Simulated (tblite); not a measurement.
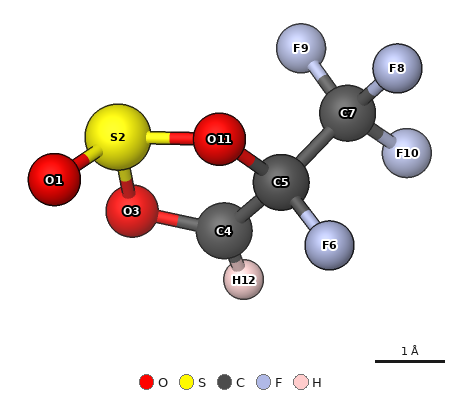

This is the input geometry for a relaxation of C$_{3}$HF$_{4}$O$_{3}$S (multiplicity 2). Style: ball-and-stick. Shown from a free direction.

Theory: tblite 0.8.0, GFN2-xTB geometry optimisation, gas phase.

```xyz
12

O     2.8605    0.6029    1.6314
S     1.4869   -0.0037    1.5033
O     1.5654   -1.1093    0.3334
C     0.6597   -0.7628   -0.6454
C    -0.0730    0.4852   -0.3732
F     0.1180    1.3503   -1.4187
C    -1.5758    0.2788   -0.1472
F    -2.2132    1.4406    0.1306
F    -1.7958   -0.5584    0.9085
F    -2.1858   -0.2822   -1.2170
O     0.5488    1.0635    0.7607
H     0.6053   -1.4174   -1.4925
```

> Where does the relaxation end?

The largest move after the best rigid fit is that of O11, 0.32 Å. Largest moves by element: O 0.32 Å, S 0.28 Å, F 0.21 Å, H 0.17 Å, C 0.16 Å. Near-neighbour distances that change, for instance: S2–O11 1.603 → 1.720 Å, S2–O3 1.612 → 1.717 Å, O1–S2 1.507 → 1.414 Å, C5–O11 1.417 → 1.360 Å. Among the angles between lasting bonds that change: O3–S2–O11 98.6° → 89.5°, S2–O3–C4 108.1° → 113.6°, S2–O11–C5 110.8° → 115.5°. After 72 geometry steps the energy has fallen by 0.684 eV.

The structure at the end:

```xyz
12

O     2.9484    0.7678    1.4102
S     1.7620    0.0150    1.5649
O     1.6664   -1.0608    0.2299
C     0.5899   -0.8637   -0.5409
C    -0.0767    0.4309   -0.2423
F     0.1864    1.3896   -1.2273
C    -1.6211    0.2996   -0.2049
F    -2.2409    1.4538   -0.0078
F    -1.9688   -0.5235    0.7944
F    -2.0906   -0.2343   -1.3340
O     0.3959    0.8653    0.9564
H     0.4501   -1.4523   -1.4245
```

After the run, drawn alike:

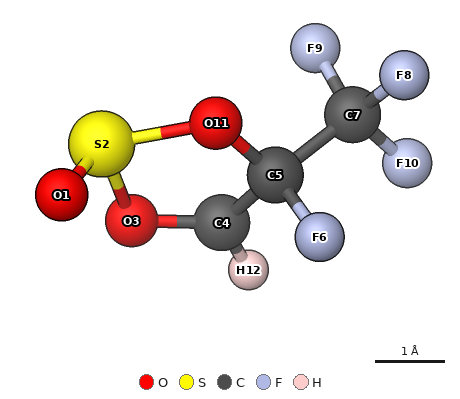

Time and hardware: the GFN2-xTB geometry optimisation behind this (12 atoms in its input) took 0.51 s of wall time on one thread of Arm Neoverse V1, with a peak memory of 0.18 GiB. The host was shared with other jobs.
